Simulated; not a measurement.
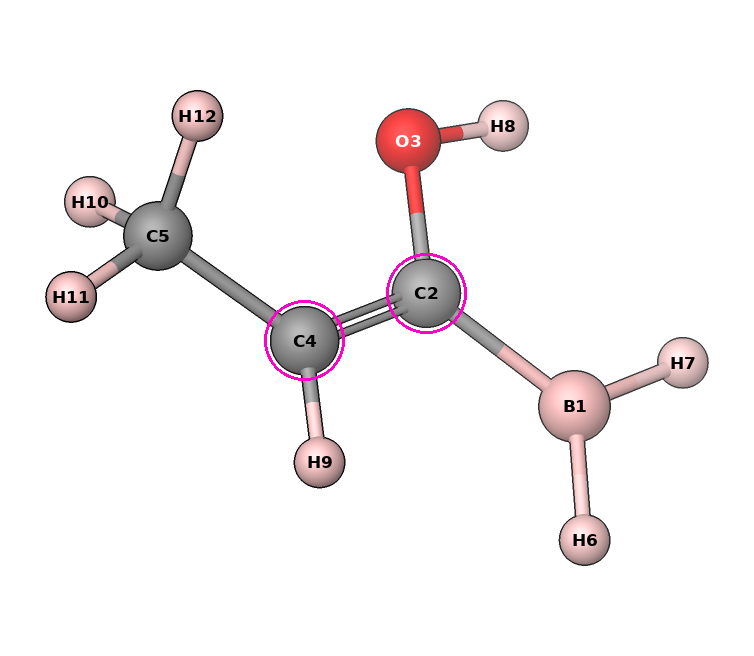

Atoms fade into the background with distance from the viewer. Circles mark the stereogenic atoms. Computed geometry: PBE-D4/def2-SVP optimisation. No frequency run is at hand to confirm it as a minimum.

Give the R/S and E/Z labels.

C2=C4: Z.

Write the isomeric SMILES.

B/C(O)=C/C

The calculation behind this (12 atoms in its input) took 9 s (wall time) on 4 threads of Arm Neoverse V1. The host was shared, so the time is rough. The program was a development build.
